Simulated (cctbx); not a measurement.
# What bonding does to the structure factors of CaTiO₃

CaTiO₃ (space group Pm3̄m, No. 221); a = 3.889 Å. Static structure factors of the conventional cell, from a density by PBE in GPAW (a 550 eV cutoff and 5 × 5 × 5 k-points), are set against those of free spherical atoms at the same places. The cell and the atoms were relaxed with PBE first.

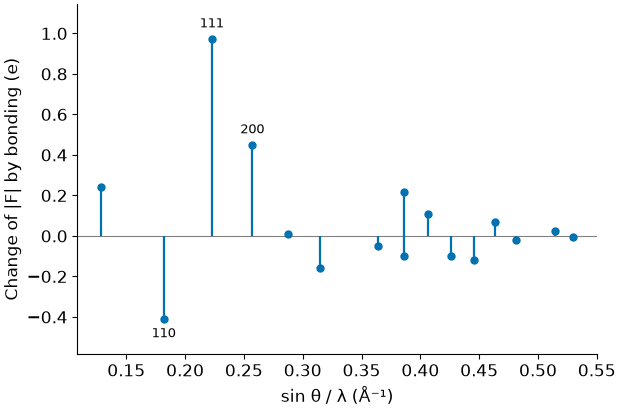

Among the reflections shown the largest change is on 111: |F| goes from 14.01 to 14.98 e, a change of +6.9 %. Past 0.36 Å⁻¹ no reflection shown changes by more than 0.22 e. The outer electrons, which bonding moves, are spread out in space, so they scatter to low angles; the compact cores rule the rest.

| reflection | d (Å) | free atoms (e) | crystal (e) | change (e) |
| --- | --- | --- | --- | --- |
| 100 | 3.889 | 8.74 | 8.98 | 0.241 |
| 110 | 2.750 | 25.48 | 25.07 | −0.412 |
| 111 | 2.245 | 14.01 | 14.98 | 0.974 |
| 200 | 1.944 | 41.13 | 41.58 | 0.451 |
| 210 | 1.739 | 5.73 | 5.74 | 0.010 |
| 211 | 1.588 | 20.28 | 20.12 | −0.158 |
| 220 | 1.375 | 32.02 | 31.97 | −0.051 |
| 221 | 1.296 | 4.39 | 4.29 | −0.098 |

Unless a measurement is named, the values are calculated.

Measured cost of this study's runs, whether or not they are used above (CaTiO3), on shared hosts:

| program | run | level | atoms | k-mesh | cutoff | hardware | wall time |
| --- | --- | --- | --- | --- | --- | --- | --- |
| GPAW | SCF and density | PBE | 5 | 5×5×5 | 550 eV | 4 MPI ranks of Arm Neoverse V2 | 7.4 s |
| cctbx | structure factors | – | – | – | – | 1 thread of Arm Neoverse V2 | 0.24 s |

Each time is that of one step. Some steps read the files of earlier runs, which need not all be listed here.
